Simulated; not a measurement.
# Al(110) / 3 layers Pt(110) / Al(110): resistance against film thickness

Aim: what a thin film of another metal adds to the resistance, first Al(110) / 3 layers Pt(110) / Al(110).

Main program and level: unnamed code; plane-wave DFT, PBE, PAW files; ballistic transport by layer matching (Landauer), zero bias; PAW set soft_1.

## Step 1: The starting structure

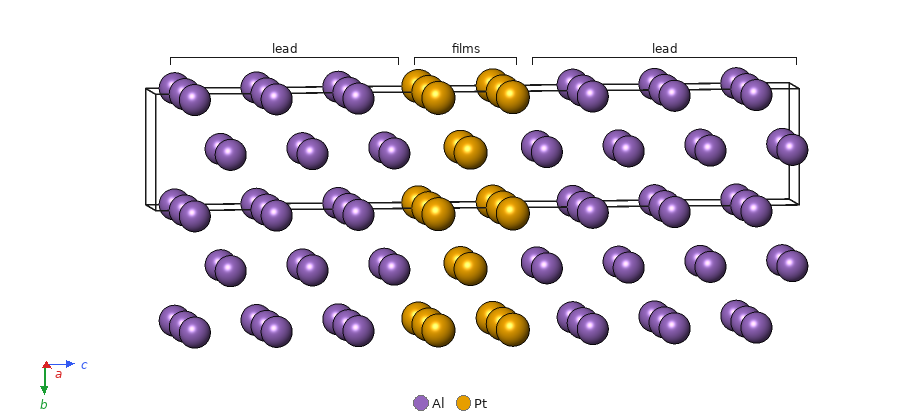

The cell as given, from the side, with the c axis across the page (aluminium purple, platinum orange). 2×2×1 cells are drawn. Some periodic images of atoms are drawn too.

The cell holds 16 atoms: 13 Al and 3 Pt. Its edges and angles: a = 2.862 Å, b = 4.048 Å, c = 22.510 Å, α = 90.0°, β = 90.0°, γ = 90.0°. It derives from Al and Pt. Regions: lead, 13 atoms (13 Al); films, 3 atoms (3 Pt). The structure is stacked along c, and the current runs across the ab planes.

## Step 2: With 3 layers

The film is laid into the lead at the lead's in-plane lattice, and the cell closes on the lead's own image. The mesh across the current, 26×18, is finer than the density's, because channels open and close sharply across the zone. Energies from -1 to 1 eV in steps of 0.036 eV cover the slope of the Fermi function at 300 K, so the program can form a conductance.

File input.yaml:

```yaml
crystal:
  lattice:
    - [2.862347037, 0.0, 0.0]
    - [0.0, 4.04797, 0.0]
    - [0.0, 0.0, 22.5096891234]
  atoms:
    - { symbol: Al, position: [0.0, 0.0, 0.0317901662] }
    - { symbol: Al, position: [0.5, 0.5, 0.0953704987] }
    - { symbol: Al, position: [0.0, 0.0, 0.1589508312] }
    - { symbol: Al, position: [0.5, 0.5, 0.2225311637] }
    - { symbol: Al, position: [0.0, 0.0, 0.2861114962] }
    - { symbol: Al, position: [0.5, 0.5, 0.3496918286] }
    - { symbol: Pt, position: [0.0, 0.0, 0.4103912745] }
    - { symbol: Pt, position: [0.5, 0.5, 0.4682098338] }
    - { symbol: Pt, position: [0.0, 0.0, 0.526028393] }
    - { symbol: Al, position: [0.5, 0.5, 0.5867278389] }
    - { symbol: Al, position: [0.0, 0.0, 0.6503081714] }
    - { symbol: Al, position: [0.5, 0.5, 0.7138885038] }
    - { symbol: Al, position: [0.0, 0.0, 0.7774688363] }
    - { symbol: Al, position: [0.5, 0.5, 0.8410491688] }
    - { symbol: Al, position: [0.0, 0.0, 0.9046295013] }
    - { symbol: Al, position: [0.5, 0.5, 0.9682098338] }
kpoints:
  mp_grid: { grid: [13, 9, 2] }
hamiltonian:
  xc: pbe
  pseudopotentials: { kind: paw, paw: { folder: soft_1 } }
scf:
  occupations: { method: fermi_dirac, width: 0.1 }
output:
  transmission: { leads: [[0, 1]], kmesh: [26, 18], e_range: [-1.0, 1.0], de: 0.036 }
  write_potential: true
  write_density: true
  volumetric_format: npy
  elf: true
```

The run is started by

```bash
dft run input.yaml --threads 4 --pin off --max-ram 8192MiB --backend cpu --events-out ev --progress --plain --runs-dir out
```

Numbers of over 12 decimals in the logs are rounded to 6 here.

Output:

```text
Engine: dft, x86_64-unknown-linux-gnu
Pseudopotentials: kind: paw
Pseudopotential: Al, paw, valence charge 3, recommended cutoff 420 eV (normal), soft_1/Al.paw
Pseudopotential: Pt, paw, valence charge 18, recommended cutoff 420 eV (normal), soft_1/Pt.paw
Functional definition: PBE
  parameter kappa = 0.804
  parameter beta = 0.066725
  exchange = pbe_x(kappa = kappa, mu = beta*pi^2/3)
  correlation = pbe_c(beta = beta)
Crystal: 16 atoms, lattice volume = 260.813 Å³
Basis set: ecut = 420 eV, 5127 PW (Γ)
Bands: 63, of which v1, the nominal top of the filled ones, is band 47 counted from 1 (46 counted from 0)
Symmetry: 8 space group operations
Space group: Pmmm (ITA 47), of the structure as read, at distance tolerance 6.4e-5 Å
k-points: 70 of 234
Non-local potential: Al, projectors of the file, l = 0: 2, l = 1: 2, l = 2: 1
Non-local potential: Pt, projectors of the file, l = 0: 3, l = 1: 2, l = 2: 2, l = 3: 1
PAW form: soft (Blöchl's): semilocal exchange-correlation on the pseudo side does not see the compensation charge
PAW one-centre angular grid: Al, 110 points (default); XC on 64 Gauss nodes
PAW one-centre angular grid: Pt, 590 points (default); XC on 64 Gauss nodes
Initial density: superposition of atomic densities (chi_scale 0.1, normalization cell, long waves of neutral atoms (reshape's long-wave potential 11.63 eV rms, cloud 2.57 Å wide))
Initial wavefunctions: pseudopotential atomic-orbital guess
Functional: x = pbe(κ = 0.804, μ = 0.219515), c = pbe(β = 0.066725)
SCF iter   1: F=—  HF=-44589.367203 eV  |F-HF|=—  |Δ(HF+E_count)|=         —  Δρ=1.88e-1  dr2=1.46e3  ethr=3.10e-3  ⟨swp⟩=7.3  Hψ=19168  notcnv=0  defer=4
preconditioner: auto → Kerker (q_TF=auto, 2.297 Å⁻¹)  [metal: Δε(μ)=0.002 eV  Ē_g=6.242 eV  σ=0.100 eV  W_gap=0.00  n_scr=52 (ndim 8)  ℏωp=19.1 eV  f_vac=0.000  D(μ)=10.13/eV (n_scr^D=70)]
SCF iter   2: F=—  HF=-44570.124550 eV  |F-HF|=—  |Δ(HF+E_count)|=    1.92e1  Δρ=8.66e-2  dr2=3.61e2  ethr=3.10e-3  ⟨swp⟩=3.7  Hψ=10335  notcnv=0  defer=58
SCF iter   3: F=—  HF=-44564.509262 eV  |F-HF|=—  |Δ(HF+E_count)|=    5.62e0  Δρ=2.04e-2  dr2=4.91e0  ethr=3.10e-3  ⟨swp⟩=4.1  Hψ=9752  notcnv=0  defer=95
SCF iter   4: F=—  HF=-44564.194659 eV  |F-HF|=—  |Δ(HF+E_count)|=   3.15e-1  Δρ=1.47e-2  dr2=4.84e0  ethr=3.10e-3  ⟨swp⟩=2.1  Hψ=8619  notcnv=0  defer=116
SCF iter   5: F=—  HF=-44564.088296 eV  |F-HF|=—  |Δ(HF+E_count)|=   1.06e-1  Δρ=1.85e-3  dr2=2.04e-1  ethr=3.10e-3  ⟨swp⟩=1.1  Hψ=4279  notcnv=0  defer=116
SCF iter   6: F=—  HF=-44564.085304 eV  |F-HF|=—  |Δ(HF+E_count)|=   2.99e-3  Δρ=9.31e-4  dr2=1.39e-2  ethr=2.20e-4  ⟨swp⟩=1.3  Hψ=4836  notcnv=0  defer=163
SCF iter   7: F=—  HF=-44564.084386 eV  |F-HF|=—  |Δ(HF+E_count)|=   9.18e-4  Δρ=2.08e-4  dr2=2.78e-4  ethr=1.49e-5  ⟨swp⟩=1.0  Hψ=4250  notcnv=0  defer=162
SCF iter   8: F=—  HF=-44564.084360 eV  |F-HF|=—  |Δ(HF+E_count)|=   2.67e-5  Δρ=3.29e-5  dr2=4.95e-6  ethr=2.99e-7  ⟨swp⟩=2.1  Hψ=5763  notcnv=0  defer=162
SCF iter   9: F=—  HF=-44564.084397 eV  |F-HF|=—  |Δ(HF+E_count)|=   3.75e-5  Δρ=6.86e-6  dr2=5.10e-7  ethr=5.33e-9  ⟨swp⟩=2.0  Hψ=7214  notcnv=0  defer=163
SCF iter  10: F=-44564.084397 eV  HF=-44564.084397 eV  |F-HF|=1.52e-8  |Δ(HF+E_count)|=   3.69e-8  Δρ=1.37e-6  dr2=1.72e-8  ethr=1.08e-10  ⟨swp⟩=10.7  Hψ=15657  notcnv=0
SCF 1 converged in 10 iterations: F = -44564.084397 eV  dr2 = 1.72e-8
  greatest PAW one-centre occupation: 1.000 electrons in one spin orbital (limit 2), on the Pt atom at site 8 (counted from 0), in its partial waves of l = 0
transmission: 462 of 4620 steps passed
transmission: 924 of 4620 steps passed
[...]
transmission: 4620 of 4620 steps passed
SCF converged after 10 iterations
Free energy (F): -44564.084397 eV
Harris-Foulkes:  -44564.084397 eV  (|F-HF|=1.52e-8)
Internal energy: -44563.842310 eV  (E = F + TS)
E sigma→0 (E₀):  -44563.963353 eV
Entropy (-TS):   -0.242087 eV (-15.130 meV/atom)
Fermi energy:    10.572153 eV
--- Per-component energies (eV) ---
  E_band       = -838.039698
  E_kinetic    = 2084.419335
  E_local      = -46983.216665  (includes V_loc(G=0)·N_el)
  E_nonlocal   = 739.233522
  E_hartree    = 22756.772897
  E_xc         = -1187.491390
  E_vxc        = -1194.215153  (∫ρ·V_xc dr)
  E_paw        = -34553.482953  (= ΣΔE_a)
  E_vpaw       = -997.841345  (= ΣTr[D̂ρ^β])
  E_aug_tail   = 0.003310  (compensation charges beyond the density's cutoff)
  E_ewald      = 12579.919635
  E_smearing   = -0.242087  (= −TS)
  E_closure    = 0.000000  (closes the sum)
  Σ components = -44564.084397   (vs F -44564.084397, Δ=0.00e0)
--- Band table (eV; the first three rows and the last of 70) ---
  k-point 0: bands = [... 43 lower, 9.7439, 9.9197, 10.3975, 10.5862, 10.8442, 11.3118, 11.3447, 11.4542, ... 12 higher]
  k-point 1: bands = [... 43 lower, 9.5589, 10.3306, 10.3517, 10.3975, 10.4874, 10.6234, 11.4288, 12.2637, ... 12 higher]
  k-point 2: bands = [... 43 lower, 10.2909, 10.3104, 10.5344, 10.7721, 10.8724, 11.3562, 11.6255, 12.0708, ... 12 higher]
  k-point 69: bands = [... 43 lower, 8.7596, 8.8816, 8.9889, 9.2521, 9.6543, 9.7801, 10.1162, 10.4214, ... 12 higher]
--- Transmission ---
  basis      : 101 plane waves across, 33 finite elements along
  points     : 140, standing for a mesh of 26 x 18
  filling    : by the input's occupations and mesh, since the crystals that have channels conduct as metals do. If one of these is a semiconductor, that mesh has misplaced its level
  energies   : 56 from -1.000000 to 0.980000 eV about the Fermi level, 0.036000 eV apart; the leads are filled to 0.000000 eV, and channels, transmission and decay are at 0.008000 eV
  crystal 0  : Al2, at the sites [0, 1], period 2.8623 Å, over 18.61 Å; its Hamiltonian steps by up to 6.3 meV
    offset         : up to 0.0000 Å between an atom of the period and one for which it stands
    filled         : 10.4 meV under the level at which it is neutral
    channels       : 2.185897e0 a spin
    conductance    : 1.4540e15 S/m² at 300 K; may be off by some 0.0 % by where its bands' edges are placed, 7.0 % from the k-mesh, 0.1 % from the distance to neutral
    slowest decay  : 0.0087 /Å at (0.5000, 0.3333)
  junction   : crystal 0 to crystal 0, 0.00 to 19.65 Å
    transmission   : 7.909296e-1 a spin
    conductance    : 5.1904e14 S/m² at 300 K (5.4259e14 on every other point, 5.1936e14 on every other energy)
    error estimate : 0.1 % from the energy spacing and 0.1 % from band edges of the leads and from resonances (wavevectors taken as independent; lower de), 7.7 % from the k-mesh, 2.6 % from the steps of its leads' Hamiltonians or their offsets (lay more layers), 0.5 % from the distance to neutral
    resistance     : 1.2390e-3 Ω µm² beyond half of each lead's own
```

It took 4.9 min on 4 threads of Intel Xeon Platinum 8488C (Sapphire Rapids), shared host; peak memory 1.2 GiB.

In the SCF lines HF is the Harris–Foulkes energy and dr2 the Hartree energy of the density residual, in eV; the loop may stop once dr2 is under the threshold and the program's other checks hold. Hψ counts applications of the Hamiltonian.

This step gave:

| Quantity | Value |
| --- | --- |
| free energy | -44564.0844 eV |
| energy at zero smearing | -44563.9634 eV |
| Fermi energy | 10.57 eV |
| cell area | 11.59 Å² |
| step of the lead's potential | 6.3 meV |
| ballistic conductance of the lead | 1.45e15 S/m² |
| estimated errors of the lead's conductance | 0, 7, 0.1 % (band edges, k-mesh, distance from neutral) |
| lead conductance per cell | 2.174 G₀ |
| conductance of the junction | 5.19e14 S/m² |
| junction conductance per cell | 0.7762 G₀ |
| estimated errors of the junction's conductance | 0.1, 0.1, 7.7, 2.6, 0.5 % (energy step, band edges, k-mesh, leads' steps, distance from neutral) |
| area resistance that the stack adds (contact term taken off, spin by spin) | 1.239 fΩ m² |

Per spin. Transmission, zone mean against energy, zero at the Fermi level:

| energy (eV) | transmission, zone mean |
| --- | --- |
| -1.000 | 0.800 |
| -0.784 | 0.754 |
| -0.604 | 0.743 |
| -0.388 | 0.697 |
| -0.208 | 0.676 |
| 0.008 | 0.791 |
| 0.188 | 0.820 |
| 0.404 | 0.892 |
| 0.584 | 0.911 |
| 0.800 | 0.960 |

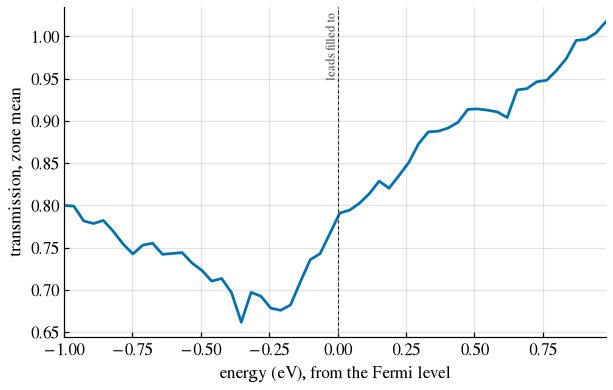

Transmission, zone mean against energy.

Per spin. Table of open channels, zone mean, lead by energy, zero at the Fermi level:

| energy (eV) | open channels, zone mean, lead |
| --- | --- |
| -1.000 | 2.06 |
| -0.784 | 2.08 |
| -0.604 | 2.07 |
| -0.388 | 2.07 |
| -0.208 | 2.04 |
| 0.008 | 2.19 |
| 0.188 | 2.28 |
| 0.404 | 2.37 |
| 0.584 | 2.29 |
| 0.800 | 2.41 |

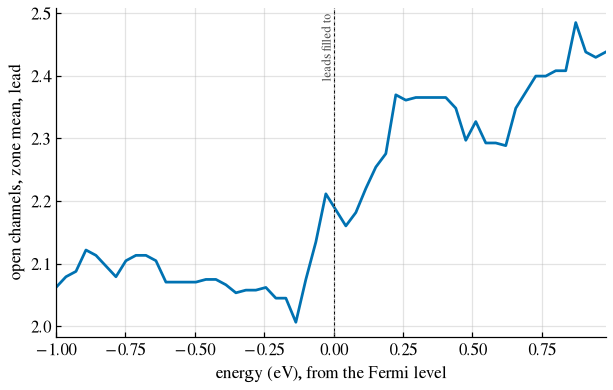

Open channels, zone mean, lead against energy.

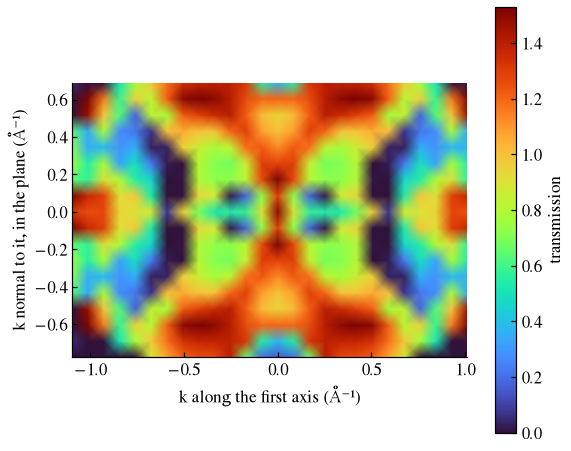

Transmission over k1 and k2. At 0.0080 eV from the Fermi level.

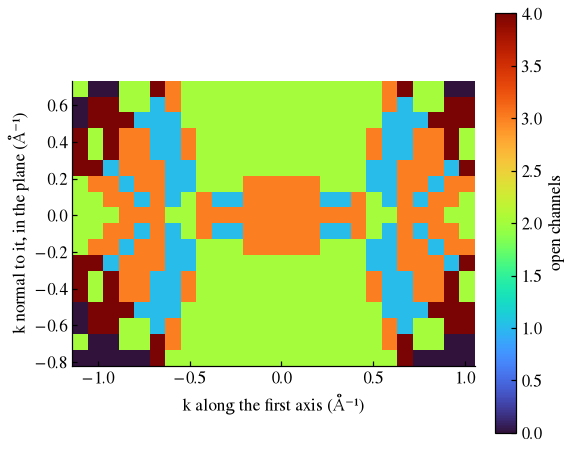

Open channels over k1 and k2. At 0.0080 eV from the Fermi level.

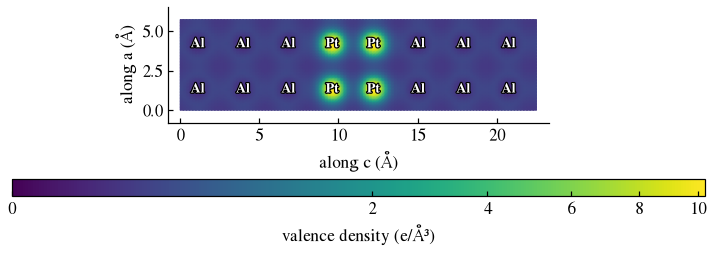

Valence density in the ca plane at fractional y = 0.000, with atoms of Al and Pt within 0.2 Å of it. It is the smooth field of the valence electrons, not physical close to the nuclei. The map starts off the cell's origin, so that atoms lie inside it. The colour scale is stretched toward low values.

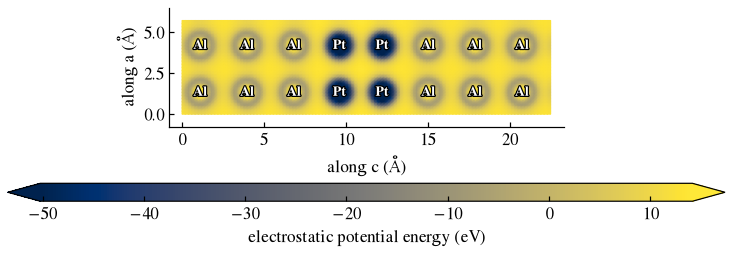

Electrostatic potential energy in the ca plane at fractional y = 0.000, with atoms of Al and Pt within 0.2 Å of it. With pseudopotentials it is smooth inside the atoms' cores, unlike the true potential. The map starts off the cell's origin, so that atoms lie inside it.

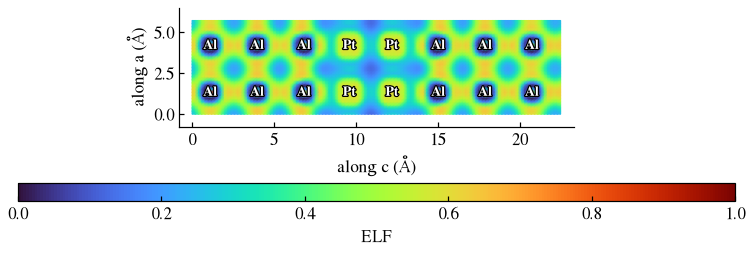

ELF in the ca plane at fractional y = 0.000, with atoms of Al and Pt within 0.2 Å of it. It is the smooth field of the valence electrons, not physical close to the nuclei. The map starts off the cell's origin, so that atoms lie inside it.

The lead's potential steps by 6.3 meV from period to period, small in itself. The program estimates the junction's conductance to 7.7 % from the k-mesh, 0.5 % from the leads' distance from neutral and 2.6 % from their steps.

By hand: 1/G − 1/G_lead = 1/0.5190 − 1/1.454 = 1.24 fΩ m² with G in 10¹⁵ S/m².

## Step 3: With 5 layers, k-mesh 13×9×1, film layers 5

The stack now holds 5 film layers; the k-mesh follows the cell, and the energies span -0.27 to 0.27 eV.

System of this step: Al(110) / 5 layers Pt(110) / Al(110). The cell holds 18 atoms: 13 Al and 5 Pt. Cell: a = 2.862 Å, b = 4.048 Å, c = 25.113 Å, α = 90.0°, β = 90.0°, γ = 90.0°. It derives from Al and Pt. Regions: lead, 13 atoms (13 Al); films, 5 atoms (5 Pt). The structure is stacked along c, and the current runs across the ab planes.

File input.yaml:

```yaml
crystal:
  lattice:
    - [2.862347037, 0.0, 0.0]
    - [0.0, 4.04797, 0.0]
    - [0.0, 0.0, 25.1126447119]
  atoms:
    - { symbol: Al, position: [0.0, 0.0, 0.0284950776] }
    - { symbol: Al, position: [0.5, 0.5, 0.0854852327] }
    - { symbol: Al, position: [0.0, 0.0, 0.1424753879] }
    - { symbol: Al, position: [0.5, 0.5, 0.199465543] }
    - { symbol: Al, position: [0.0, 0.0, 0.2564556982] }
    - { symbol: Al, position: [0.5, 0.5, 0.3134458534] }
    - { symbol: Pt, position: [0.0, 0.0, 0.3678537292] }
    - { symbol: Pt, position: [0.5, 0.5, 0.4196793258] }
    - { symbol: Pt, position: [0.0, 0.0, 0.4715049224] }
    - { symbol: Pt, position: [0.5, 0.5, 0.523330519] }
    - { symbol: Pt, position: [0.0, 0.0, 0.5751561156] }
    - { symbol: Al, position: [0.5, 0.5, 0.6295639915] }
    - { symbol: Al, position: [0.0, 0.0, 0.6865541466] }
    - { symbol: Al, position: [0.5, 0.5, 0.7435443018] }
    - { symbol: Al, position: [0.0, 0.0, 0.800534457] }
    - { symbol: Al, position: [0.5, 0.5, 0.8575246121] }
    - { symbol: Al, position: [0.0, 0.0, 0.9145147673] }
    - { symbol: Al, position: [0.5, 0.5, 0.9715049224] }
kpoints:
  mp_grid: { grid: [13, 9, 1] }
hamiltonian:
  xc: pbe
  pseudopotentials: { kind: paw, paw: { folder: soft_1 } }
scf:
  occupations: { method: fermi_dirac, width: 0.1 }
output:
  transmission:
    leads: [[0, 1]]
    kmesh: [26, 18]
    e_range: [-0.27, 0.27]
    de: 0.036
  write_potential: true
  write_density: true
  volumetric_format: npy
```

Output:

```text
[...]
Crystal: 18 atoms, lattice volume = 290.973 Å³
Basis set: ecut = 420 eV, 5727 PW (Γ)
Bands: 83, of which v1, the nominal top of the filled ones, is band 65 counted from 1 (64 counted from 0)
Symmetry: 8 space group operations
[...]
k-points: 35 of 117
[...]
--- Transmission ---
  basis      : 101 plane waves across, 38 finite elements along
  points     : 140, standing for a mesh of 26 x 18
[...]
filled         : 13.8 meV under the level at which it is neutral
    channels       : 2.168803e0 a spin
[...]
slowest decay  : 0.0111 /Å at (0.5000, 0.3333)
  junction   : crystal 0 to crystal 0, -0.00 to 22.25 Å
    transmission   : 7.699768e-1 a spin
[...]
resistance     : 1.2580e-3 Ω µm² beyond half of each lead's own
[key lines of the parts left out:]
SCF converged after 10 iterations
Free energy (F): -69613.297330 eV
Fermi energy:    11.881783 eV
```

Run time: 2.5 min. Hardware: 4 threads; peak memory 1.2 GiB.

Numbers from this step:

* free energy: -69613.2973 eV
* energy at zero smearing: -69613.1107 eV
* Fermi energy: 11.88 eV
* step of the lead's potential: 9.1 meV
* estimated errors of the lead's conductance: 0, 6.9, 0.1 % (band edges, k-mesh, distance from neutral)
* conductance of the junction: 5.14e14 S/m²
* junction conductance per cell: 0.7685 G₀
* estimated errors of the junction's conductance: 0.5, 0, 9, 5.9, 0 % (energy step, band edges, k-mesh, leads' steps, distance from neutral)
* area resistance that the stack adds (contact term taken off, spin by spin): 1.258 fΩ m²

Per spin. The transmission, zone mean by energy, zero at the Fermi level:

| energy (eV) | transmission, zone mean |
| --- | --- |
| -0.270 | 0.702 |
| -0.234 | 0.712 |
| -0.198 | 0.719 |
| -0.162 | 0.697 |
| -0.126 | 0.691 |
| -0.090 | 0.752 |
| -0.054 | 0.761 |
| -0.018 | 0.784 |
| 0.018 | 0.770 |
| 0.054 | 0.766 |
| 0.090 | 0.779 |
| 0.126 | 0.773 |
| 0.162 | 0.783 |
| 0.198 | 0.763 |
| 0.234 | 0.802 |
| 0.270 | 0.815 |

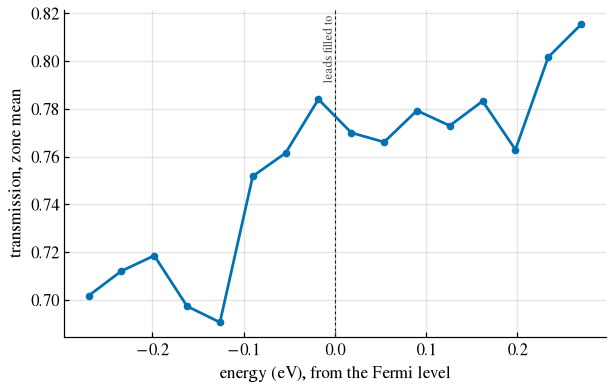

Transmission, zone mean, plotted against energy.

The conductance of the junction is 5.1e14 S/m², 0.99 % under the 5.2e14 S/m² of the last finished run, within the error estimates, leads' steps apart, of 7.7 and 9 %.

[end of part 1 of 2]

[Logs are printed without paths, hosts, clocks, repeated set-up lines and the standing remarks that a program may print on its own settings, such as how far it seeks lower states.]

[Hosts, paths, dates, database ids (printed as entryN), source tags and the programs' standing remarks are cut or masked in the printed files.]
